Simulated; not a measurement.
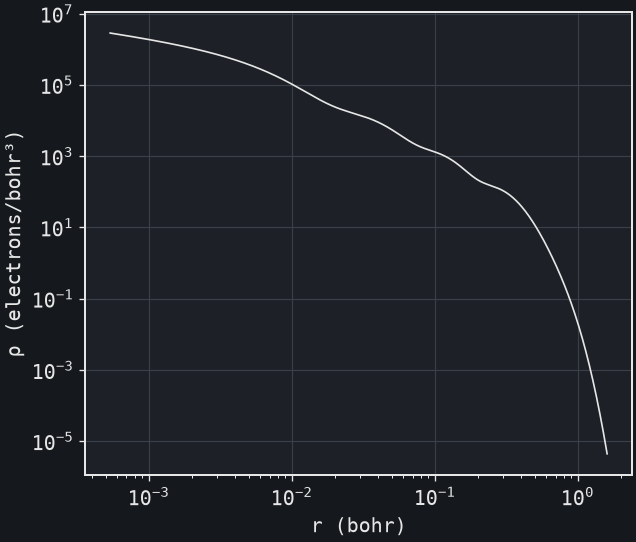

System: the Np³²⁺ ion, configuration [Kr] 4d10 4f14 5s1. Method: scalar-relativistic Kohn-Sham, LDA (Slater exchange, VWN5 correlation), spin-unpolarised, spherical densities, point nucleus; computed with the in-house radial solver.

The plot shows the electron density ρ(r) on a logarithmic scale.

> Read the plot.

The density falls from 2.8×10⁶ electrons/bohr³ at the inner end (r = 0.00054 bohr) to 0.001 at r = 1.23 bohr, a common measure of the size of an atom or ion. The highest occupied orbital, 5s (⟨r⟩ = 0.595 bohr, −1141 eV), is also the most diffuse and sets the fall-off far out: over the last part drawn ln ρ falls by 14 per bohr, against 2√(−2ε) = 18 for the pure exponential. The steps in the slope mark the shells; the radial density has its minima at 0.017, 0.074 and 0.21 bohr.

Time and hardware: the run behind this needed 0.18 s (wall time) on one thread (processor not recorded).
